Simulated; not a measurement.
# Black arsenene monolayer in a perpendicular field

Aim: how the black arsenene monolayer screens a field along its normal, and what the field does to its bands. A positive field points along +c.

Program: an electronic-structure code. Level of theory: plane-wave DFT, PBE-D3(BJ), built-in PAW. Results are calculated unless marked as measured.

## Step 1: The structure

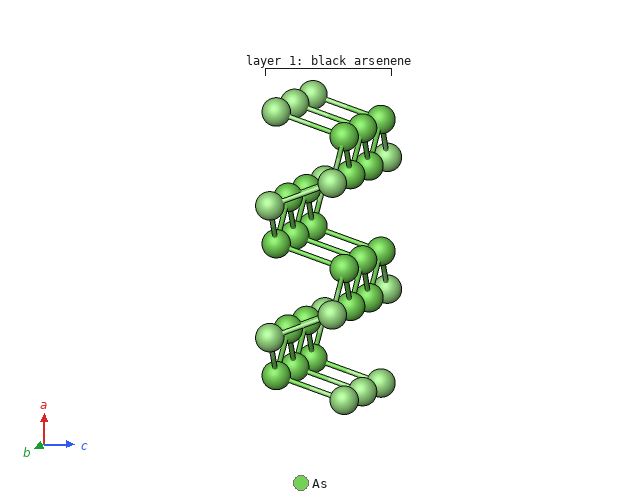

The starting structure, seen from the side, with the c axis across the page (arsenic green). 2×2×1 cells are drawn. Some periodic images of atoms are drawn too.

The cell holds 4 atoms: 4 As. Cell: a = 4.750 Å, b = 3.680 Å, c = 20.480 Å, α = 90.0°, β = 90.0°, γ = 90.0°. Vacuum lies along c.

## Step 2: Relaxation

The starting cell is a guess, so the in-plane lattice and the atoms are relaxed first, with the slab cut off from its images along the normal. The program lengthens the vector along the normal by itself, so c and the volume that it reports differ from the typed ones.

Input file input.yaml:

```yaml
crystal:
  lattice:
    - [4.75, 0.0, 0.0]
    - [0.0, 3.68, 0.0]
    - [0.0, 0.0, 20.48]
  atoms:
    - { symbol: As, position: [0.09, 0.0, 0.439453125] }
    - { symbol: As, position: [0.41, 0.5, 0.4443359375] }
    - { symbol: As, position: [0.91, 0.0, 0.560546875] }
    - { symbol: As, position: [0.59, 0.5, 0.5556640625] }
  periodic: [true, true, false]
kpoints:
  mp_grid: { grid: [8, 8, 1] }
hamiltonian:
  xc: pbe
  dispersion: d3bj
scf:
  occupations: { method: fermi_dirac, width: 0.05 }
  convergence: { dr2_threshold: 1.0e-09 }
relax:
  f_tol: 0.004
  max_steps: 90
  cell: {}
output:
  write_potential: true
  write_density: true
  volumetric_format: npy
```

Run with:

```bash
$ dft run input.yaml --threads 2 --pin off --max-ram 3072MiB --backend cpu --events-out ev --progress --plain --runs-dir out
```

Numbers of over 12 decimals in the logs are rounded to 6 here.

What it wrote:

```text
Warning: crystal.periodic: the lattice vector that does not repeat stood 0.000° off the slab's normal, 20.480 Å along it as the deck builds it. The run solves the slab on a vector along the normal, 28.760 Å long, with every atom where it was (on the deck's vector they left 18.00 Å outside them, and the widest stretch free of ions among them is 2.28 Å). A fractional position that the run reports is one of the run's ce [...]
Warning: relax.cell: scf.convergence.dr2_threshold = 1e-9 eV is looser than the 2.56821170283e-10 eV advised for a relaxation that steers and ends on the stress (1e-10 eV for each atom of the cell: 4, times the square of relax.cell.stress_2d_tol = 0.05 N/m over 12.5 Å (the atoms' height at the walk's start and 5 Å past either face), 4.006e-2 GPa, over a crystal's default 0.05). What an SCF threshold leaves in a stress goes as its square root, and in the free energy as the threshold itself, and one threshold admits the most on a small cell: [figures from the program's tests cut] Set scf.convergence.dr2_threshold to 2.56821170283e-10 eV or tighter. [rest of the remark cut]
crystal.periodic: the lattice vector that does not repeat stood 0.000° off the slab's normal, 20.480 Å along it as the deck builds it. The run solves the slab on a vector along the normal, 28.760 Å long, with every atom where it was (on the deck's vector they left 18.00 Å outside them, and the widest stretch free of ions among them is 2.28 Å). A fractional position that the run reports is one of the run's cell, which [...]
Engine: dft, x86_64-unknown-linux-gnu
Pseudopotentials: kind: paw
Pseudopotential: As, paw, valence charge 15, recommended cutoff 420 eV (normal), As.paw
Functional definition: PBE
  parameter kappa = 0.804
  parameter beta = 0.066725
  exchange = pbe_x(kappa = kappa, mu = beta*pi^2/3)
  correlation = pbe_c(beta = beta)
Crystal: 4 atoms, lattice volume = 502.725 Å³
Basis set: ecut = 420 eV, 9751 PW (Γ), exchange–correlation on 64×50×400 points (8 copies of the dense FFT grid, shifted against one another)
Bands: 36, of which v1, the nominal top of the filled ones, is band 30 counted from 1 (29 counted from 0)
Symmetry: 4 space group operations
Space group: P2/m (ITA 10), of the structure as read, at distance tolerance 8.0e-5 Å
k-points: 25 of 64
Non-local potential: As, projectors of the file, l = 0: 2, l = 1: 2, l = 2: 3, l = 3: 1
PAW form: soft (Blöchl's): semilocal exchange-correlation on the pseudo side does not see the compensation charge
PAW one-centre angular grid: As, 590 points (default); XC on 64 Gauss nodes
Initial density: superposition of atomic densities (neutral atoms: chi_scale 0, normalization atom), corrected by the library's trained network
Initial wavefunctions: pseudopotential atomic-orbital guess
Functional: x = pbe(κ = 0.804, μ = 0.219515), c = pbe(β = 0.066725)
SCF iter   1: F=—  HF=-19425.020518 eV  |F-HF|=—  |Δ(HF+E_count)|=         —  Δρ=1.02e-3  dr2=1.22e-2  ethr=1.77e-3  ⟨swp⟩=9.5  Hψ=4471  notcnv=0
preconditioner: auto → Resta (q_TF=auto, 1.914 Å⁻¹)  ε∞=1.7  [insulator: Δε(μ)=0.340 eV  Ē_g=9.096 eV  σ=0.050 eV  W_gap=0.94  n_scr=56 (ndim 8)  ℏωp=7.4 eV  f_vac=0.777  D(μ)=0.05/eV (n_scr^D=0)  ε∞_Penn≈1.7  vacuum switching on, ρ_ref=6.0e-3 e/Å³]
SCF iter   2: F=—  HF=-19425.016163 eV  |F-HF|=—  |Δ(HF+E_count)|=   4.35e-3  Δρ=4.40e-4  dr2=7.94e-4  ethr=2.03e-5  ⟨swp⟩=4.1  Hψ=2472  notcnv=0  defer=22
SCF iter   3: F=—  HF=-19425.016832 eV  |F-HF|=—  |Δ(HF+E_count)|=   6.69e-4  Δρ=2.07e-4  dr2=1.57e-4  ethr=1.32e-6  ⟨swp⟩=2.6  Hψ=1186  notcnv=0  defer=22
SCF iter   4: F=—  HF=-19425.017161 eV  |F-HF|=—  |Δ(HF+E_count)|=   3.29e-4  Δρ=2.92e-5  dr2=3.83e-6  ethr=2.61e-7  ⟨swp⟩=3.0  Hψ=1352  notcnv=0  defer=22
SCF iter   5: F=—  HF=-19425.017112 eV  |F-HF|=—  |Δ(HF+E_count)|=   4.93e-5  Δρ=6.83e-6  dr2=2.03e-7  ethr=6.38e-9  ⟨swp⟩=4.0  Hψ=2033  notcnv=0  defer=22
SCF iter   6: F=—  HF=-19425.017112 eV  |F-HF|=—  |Δ(HF+E_count)|=   3.48e-7  Δρ=1.71e-6  dr2=2.01e-8  ethr=3.38e-10  ⟨swp⟩=2.9  Hψ=1786  notcnv=0  defer=22
SCF iter   7: F=—  HF=-19425.017112 eV  |F-HF|=—  |Δ(HF+E_count)|=   1.54e-8  Δρ=5.37e-7  dr2=1.59e-9  ethr=3.36e-11  ⟨swp⟩=3.0  Hψ=1899  notcnv=0  defer=22
SCF iter   8: F=-19425.017112 eV  HF=-19425.017112 eV  |F-HF|=4.91e-10  |Δ(HF+E_count)|=   9.34e-9  Δρ=2.02e-7  dr2=3.35e-10  ethr=1.67e-12  ⟨swp⟩=11.3  Hψ=6225  notcnv=0
SCF 1 converged in 8 iterations: F = -19425.017112 eV  dr2 = 3.35e-10
  greatest PAW one-centre occupation: 0.999 electrons in one spin orbital (limit 2), on the As atom at site 2 (counted from 0), in its partial waves of l = 2
relax step   1: F+E_penalty+E_count = -19425.01711208 eV  Δ(F+E_penalty+E_count) = +0.000e0 eV  max|allowed force component| = 1.609e0 eV/Å  Δτ_max = 0.0000 Å  P = +2.354 N/m  Ω = 502.725 Å³  fix = [c, alpha, beta]  reactions: c +0.000 N/m; beta +0.000 N/m/rad  (8 SCF iters, accepted)
Crystal: 4 atoms, lattice volume = 486.355 Å³
Basis set: ecut = 420 eV, 9405 PW (Γ), exchange–correlation on 64×50×400 points (8 copies of the dense FFT grid, shifted against one another)
Initial density: handed on by an earlier stage of this run
Initial wavefunctions: those handed on with the density
iter 1 solved again at ethr=1.76e-4 eV; its pass at ethr=3.10e-3 eV (dr2=1.06e-1 eV) is discarded
SCF iter   1: F=—  HF=-19425.326908 eV  |F-HF|=—  |Δ(HF+E_count)|=         —  Δρ=4.95e-3  dr2=1.09e-1  ethr=1.76e-4  ⟨swp⟩=2.4  Hψ=5492  notcnv=0
preconditioner: auto → Resta (q_TF=auto, 1.925 Å⁻¹)  ε∞=1.7  [insulator: Δε(μ)=0.592 eV  Ē_g=8.891 eV  σ=0.050 eV  W_gap=0.99  n_scr=56 (ndim 8)  ℏωp=7.5 eV  f_vac=0.773  D(μ)=0.01/eV (n_scr^D=0)  ε∞_Penn≈1.7  vacuum switching on, ρ_ref=5.7e-3 e/Å³]
SCF iter   2: F=—  HF=-19425.305430 eV  |F-HF|=—  |Δ(HF+E_count)|=   2.15e-2  Δρ=2.33e-3  dr2=1.53e-2  ethr=1.76e-4  ⟨swp⟩=4.0  Hψ=1606  notcnv=0  defer=1
SCF iter   3: F=—  HF=-19425.304917 eV  |F-HF|=—  |Δ(HF+E_count)|=   5.13e-4  Δρ=1.09e-3  dr2=3.38e-3  ethr=2.56e-5  ⟨swp⟩=3.2  Hψ=1914  notcnv=0  defer=4
SCF iter   4: F=—  HF=-19425.305230 eV  |F-HF|=—  |Δ(HF+E_count)|=   3.13e-4  Δρ=1.96e-4  dr2=1.67e-4  ethr=5.63e-6  ⟨swp⟩=3.5  Hψ=1910  notcnv=0  defer=4
SCF iter   5: F=—  HF=-19425.305240 eV  |F-HF|=—  |Δ(HF+E_count)|=   1.01e-5  Δρ=3.38e-5  dr2=6.33e-6  ethr=2.78e-7  ⟨swp⟩=3.6  Hψ=2126  notcnv=0  defer=4
SCF iter   6: F=—  HF=-19425.305230 eV  |F-HF|=—  |Δ(HF+E_count)|=   1.02e-5  Δρ=1.10e-5  dr2=8.49e-7  ethr=1.05e-8  ⟨swp⟩=3.0  Hψ=1601  notcnv=0  defer=4
[...]
Crystal: 4 atoms, lattice volume = 473.982 Å³
Basis set: ecut = 420 eV, 9283 PW (Γ), exchange–correlation on 64×50×400 points (8 copies of the dense FFT grid, shifted against one another)
iter 1 solved again at ethr=4.86e-5 eV; its pass at ethr=3.10e-3 eV (dr2=2.92e-2 eV) is discarded
SCF iter   1: F=—  HF=-19425.393314 eV  |F-HF|=—  |Δ(HF+E_count)|=         —  Δρ=2.71e-3  dr2=2.99e-2  ethr=4.86e-5  ⟨swp⟩=2.7  Hψ=5812  notcnv=0
preconditioner: auto → Resta (q_TF=auto, 1.933 Å⁻¹)  ε∞=1.7  [insulator: Δε(μ)=0.314 eV  Ē_g=8.962 eV  σ=0.050 eV  W_gap=0.91  n_scr=60 (ndim 8)  ℏωp=7.6 eV  f_vac=0.774  D(μ)=0.08/eV (n_scr^D=0)  ε∞_Penn≈1.7  vacuum switching on, ρ_ref=5.8e-3 e/Å³]
SCF iter   2: F=—  HF=-19425.387326 eV  |F-HF|=—  |Δ(HF+E_count)|=   5.99e-3  Δρ=1.32e-3  dr2=4.56e-3  ethr=4.86e-5  ⟨swp⟩=2.4  Hψ=1235  notcnv=0
SCF iter   3: F=—  HF=-19425.387521 eV  |F-HF|=—  |Δ(HF+E_count)|=   1.95e-4  Δρ=4.35e-4  dr2=6.74e-4  ethr=7.60e-6  ⟨swp⟩=3.9  Hψ=1959  notcnv=0
SCF iter   4: F=—  HF=-19425.387504 eV  |F-HF|=—  |Δ(HF+E_count)|=   1.68e-5  Δρ=1.18e-4  dr2=4.70e-5  ethr=1.12e-6  ⟨swp⟩=3.6  Hψ=1896  notcnv=0
SCF iter   5: F=—  HF=-19425.387530 eV  |F-HF|=—  |Δ(HF+E_count)|=   2.55e-5  Δρ=1.91e-5  dr2=2.90e-6  ethr=7.83e-8  ⟨swp⟩=3.5  Hψ=1910  notcnv=0
SCF iter   6: F=—  HF=-19425.387464 eV  |F-HF|=—  |Δ(HF+E_count)|=   6.55e-5  Δρ=7.64e-6  dr2=2.36e-7  ethr=4.84e-9  ⟨swp⟩=3.8  Hψ=2028  notcnv=0
SCF iter   7: F=—  HF=-19425.387465 eV  |F-HF|=—  |Δ(HF+E_count)|=   1.45e-7  Δρ=1.98e-6  dr2=1.62e-8  ethr=3.93e-10  ⟨swp⟩=2.9  Hψ=1265  notcnv=0
SCF iter   8: F=-19425.387465 eV  HF=-19425.387465 eV  |F-HF|=8.00e-11  |Δ(HF+E_count)|=   1.57e-8  Δρ=4.02e-7  dr2=8.75e-10  ethr=1.67e-12  ⟨swp⟩=9.2  Hψ=7058  notcnv=0
SCF 3 converged in 8 iterations: F = -19425.387465 eV  dr2 = 8.75e-10
relax step   3: F+E_penalty+E_count = -19425.38746452 eV  Δ(F+E_penalty+E_count) = -8.230e-2 eV  max|allowed force component| = 4.212e-2 eV/Å  Δτ_max = 0.0929 Å  P = +0.499 N/m  Ω = 473.982 Å³  energy of the carried Pulay correction = +7.451e-4 eV  fix = [c, alpha, beta]  reactions: c +0.000 N/m; beta -0.000 N/m/rad  (8 SCF iters, accepted)
[...]
relax step   4: F+E_penalty+E_count = -19425.39062378 eV  Δ(F+E_penalty+E_count) = -3.159e-3 eV  max|allowed force component| = 3.370e-2 eV/Å  Δτ_max = 0.0142 Å  P = +0.105 N/m  Ω = 479.895 Å³  energy of the carried Pulay correction = +5.883e-4 eV  fix = [c, alpha, beta]  reactions: c +0.000 N/m; beta -0.000 N/m/rad  (7 SCF iters, accepted)
[...]
relax step   5: F+E_penalty+E_count = -19425.39091906 eV  Δ(F+E_penalty+E_count) = -2.953e-4 eV  max|allowed force component| = 1.032e-2 eV/Å  Δτ_max = 0.0037 Å  P = +0.028 N/m  Ω = 480.256 Å³  energy of the carried Pulay correction = +5.787e-4 eV  fix = [c, alpha, beta]  reactions: c +0.000 N/m; beta -0.000 N/m/rad  (5 SCF iters, accepted)
[...]
relax step   6: F+E_penalty+E_count = -19425.39097605 eV  Δ(F+E_penalty+E_count) = -5.698e-5 eV  max|allowed force component| = 3.507e-3 eV/Å  Δτ_max = 0.0015 Å  P = -0.004 N/m  Ω = 480.099 Å³  energy of the carried Pulay correction = +5.829e-4 eV  fix = [c, alpha, beta]  reactions: c -0.000 N/m; beta +0.000 N/m/rad  (6 SCF iters, accepted)
Initial wavefunctions: pseudopotential atomic-orbital guess (no wavefunctions were taken with the density)
iter 1 solved again at ethr=2.90e-7 eV; its pass at ethr=3.10e-3 eV (dr2=1.74e-4 eV) is discarded
SCF iter   1: F=—  HF=-19425.390516 eV  |F-HF|=—  |Δ(HF+E_count)|=         —  Δρ=1.36e-5  dr2=2.25e-7  ethr=2.90e-7  ⟨swp⟩=5.8  Hψ=7728  notcnv=0
preconditioner: auto → Resta (q_TF=auto, 1.929 Å⁻¹)  ε∞=1.7  [insulator: Δε(μ)=0.394 eV  Ē_g=8.916 eV  σ=0.050 eV  W_gap=0.96  n_scr=60 (ndim 8)  ℏωp=7.6 eV  f_vac=0.776  D(μ)=0.04/eV (n_scr^D=0)  ε∞_Penn≈1.7  vacuum switching on, ρ_ref=5.8e-3 e/Å³]
SCF iter   2: F=—  HF=-19425.390479 eV  |F-HF|=—  |Δ(HF+E_count)|=   3.70e-5  Δρ=7.97e-6  dr2=9.94e-8  ethr=3.75e-10  ⟨swp⟩=4.7  Hψ=2553  notcnv=0
SCF iter   3: F=—  HF=-19425.390484 eV  |F-HF|=—  |Δ(HF+E_count)|=   5.00e-6  Δρ=2.56e-6  dr2=9.29e-9  ethr=1.66e-10  ⟨swp⟩=2.2  Hψ=1173  notcnv=0
SCF iter   4: F=-19425.390485 eV  HF=-19425.390485 eV  |F-HF|=6.17e-9  |Δ(HF+E_count)|=   1.16e-6  Δρ=2.67e-7  dr2=3.50e-10  ethr=1.67e-12  ⟨swp⟩=14.0  Hψ=7955  notcnv=0
SCF 7 converged in 4 iterations: F = -19425.390485 eV  dr2 = 3.50e-10
relax step   7: F+E_penalty+E_count = -19425.39048473 eV  Δ(F+E_penalty+E_count) = +4.913e-4 eV  max|allowed force component| = 3.476e-3 eV/Å  Δτ_max = 0.0000 Å  P = -0.006 N/m  Ω = 480.099 Å³  fix = [c, alpha, beta]  reactions: c -0.000 N/m; beta +0.000 N/m/rad  stress off target by 8.90e-3 N/m on what of the cell is left free  SCF on the basis re-selected at this cell (its energy is not comparable with the rows above)  (4 SCF iters)
basis re-selected at this cell: Δ(F+E_penalty+E_count) = +4.913e-4 eV, ΔP = -0.002 N/m vs the last step (what re-selecting the basis moved, of the pressure what is left beyond the Pulay correction that the steps carried, after the strain that the cell walked since its last selection, with what the two solves' SCF thresholds leave and, on support functions, any second-order correction that the steps lacked; it is no m [...]
SCF converged after 4 iterations
Free energy (F): -19425.390485 eV
Harris-Foulkes:  -19425.390485 eV  (|F-HF|=6.17e-9)
Internal energy: -19425.389983 eV  (E = F + TS)
E sigma→0 (E₀):  -19425.390234 eV
Entropy (-TS):   -0.000502 eV (-0.126 meV/atom)
Fermi energy:    -3.995127 eV
--- Per-component energies (eV) ---
  E_band       = -1810.661692
  E_kinetic    = 409.269849
  E_local      = -118482.356390  (includes V_loc(G=0)·N_el)
  E_nonlocal   = -2682.715465
  E_hartree    = 59164.484515
  E_xc         = -315.943244
  E_vxc        = -315.383013  (∫ρ·V_xc dr)
  E_paw        = -7338.607530  (= ΣΔE_a)
  E_vpaw       = 931.556765  (= ΣTr[D̂ρ^β])
  E_aug_tail   = 0.000029  (compensation charges beyond the density's cutoff)
  E_ewald      = 49821.506089
  E_disp       = -1.027836  (pairwise vdW)
  E_smearing   = -0.000502  (= −TS)
  E_closure    = 0.000000  (closes the sum)
  Σ components = -19425.390485   (vs F -19425.390485, Δ=0.00e0)
--- Forces (eV/Å), atoms counted from 1 ---
  atom   1  As    -0.00347646    -0.00000000     0.00113062
  atom   2  As     0.00225627     0.00000000     0.00176294
  atom   3  As     0.00347646     0.00000000    -0.00113062
  atom   4  As    -0.00225627    -0.00000000    -0.00176294
  max |Σ_I F_I| component: 4.34e-19 eV/Å
--- 2D stress c σ (N/m, compression-positive) ---
       -0.008903      -0.000000      -0.000000
       -0.000000      -0.002676      -0.000000
       -0.000000      -0.000000      -0.000000
  P = ½ c Tr σ = -0.0058 N/m
--- Band table (eV; the first three rows and the last of 25) ---
  k-point 0: bands = [... 26 lower, -7.4335, -6.2420, -5.7720, -4.5275, -3.8093, -2.3914, -1.8173, -1.1109, ... 2 higher]
  k-point 1: bands = [... 26 lower, -7.8330, -6.1762, -6.1393, -4.6683, -3.6618, -1.9218, -1.4362, -1.3487, ... 2 higher]
  k-point 2: bands = [... 26 lower, -7.8182, -6.5468, -5.9457, -5.1166, -3.2336, -3.1779, -1.8360, -1.2257, ... 2 higher]
  k-point 24: bands = [... 26 lower, -8.4999, -8.4993, -6.0693, -6.0684, -1.8226, -1.8215, 0.2893, 0.2897, ... 2 higher]
  the weakly bound empty levels are not read free of the cell's end (no_gap_told)
--- Relaxed structure (6 steps of the walk, 6 accepted, 1 SCFs on fresh bases) ---
  F+E_penalty+E_count = -19425.39048473 eV   max|allowed force component| = 3.476e-3 eV/Å   (the final SCF, on the basis selected at the relaxed cell)
  cell:  # Å, volume = 480.0988 Å³
    - [4.515538, 0.0, 0]
    - [0.0, 3.696854, 0.0]
    - [0, 0.0, 28.76]
  atoms:
    - { symbol: As, position: [0.062990, 0.0, 0.314248] }
    - { symbol: As, position: [0.437088, 0.500000, 0.314247] }
    - { symbol: As, position: [0.937010, 0.0, 0.397853] }
    - { symbol: As, position: [0.562912, 0.500000, 0.397853] }
```

It took 2.6 min on 2 threads of AMD EPYC 7R43, shared host; peak memory 0.84 GiB; 4.2 min of CPU time.

Step by step:

```csv
step,energy less that of the first step (eV),largest force component (eV/Å),volume (Å³)
1,0.0000,1.6093,502.72
2,-0.2881,0.5425,486.36
3,-0.3704,0.0421,473.98
4,-0.3735,0.0337,479.89
5,-0.3738,0.0103,480.26
6,-0.3739,0.0035,480.10
7*,-0.3734,0.0035,480.10
```

Relaxation steps marked * repeat the geometry before them on a plane-wave basis chosen anew for their cell, so energy and pressure can jump there.

Forces are held to the 4 operations that the run works with; a distortion that breaks them can't arise in this run.

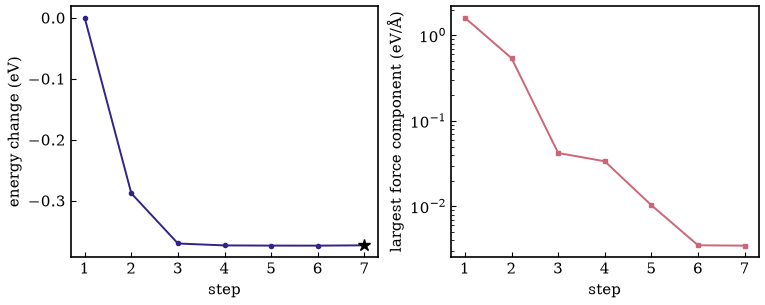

Energy and largest force along the relaxation. Stars mark steps on a basis chosen anew.

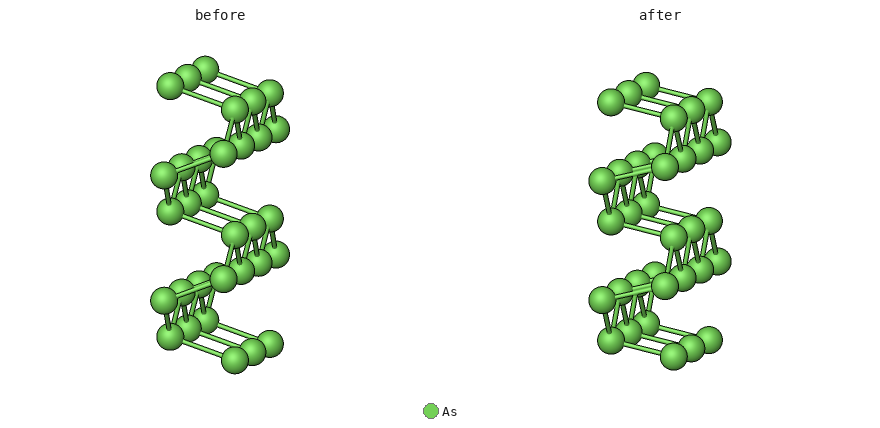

Before and after, at one scale.

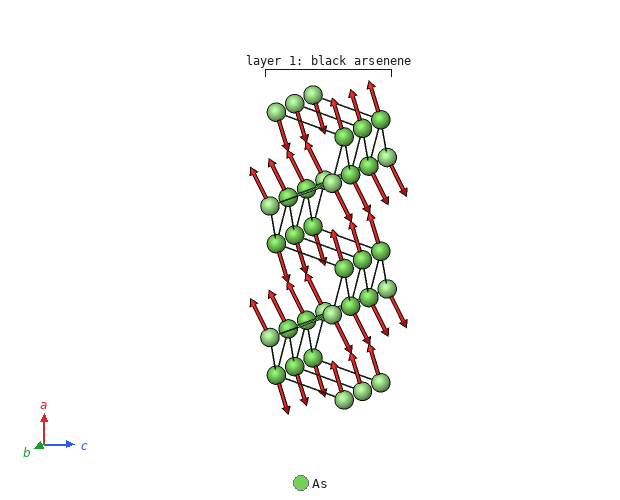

Displacements in the relaxation, exaggerated, measured against the changing cell; the longest in the cell stands for 0.14 Å. 2×2×1 cells are drawn. Some periodic images of atoms are drawn too.

```csv
cell as run,before,after,change
a (Å),4.750,4.516,-4.9 %
b (Å),3.680,3.697,+0.5 %
```

The atoms that moved most (Å, along periodic axes as changes of fractional coordinates times the final cell, across vacuum about the mean position):

```csv
atom,dx,dy,dz,length
As2,0.122,0.000,-0.062,0.137
As4,-0.122,0.000,0.062,0.137
As1,-0.122,0.000,0.038,0.128
As3,0.122,0.000,-0.038,0.128
```

This step gave:

- energy at zero smearing: -19425.3902 eV

The lattice constant a goes from 4.750 to 4.516 Å.

[end of part 1 of 3]

[Logs are printed without paths, hosts, clocks, repeated set-up lines and the standing remarks that a program may print on its own settings, such as how far it seeks lower states.]

[Hosts, paths, dates, database ids (printed as entryN), source tags and the programs' standing remarks are cut or masked in the printed files.]

[Maps of the electrostatic potential energy from the program leave out the sawtooth potential of an applied field or a dipole correction, so their vacuum need not be flat; planar profiles and work functions include it.]
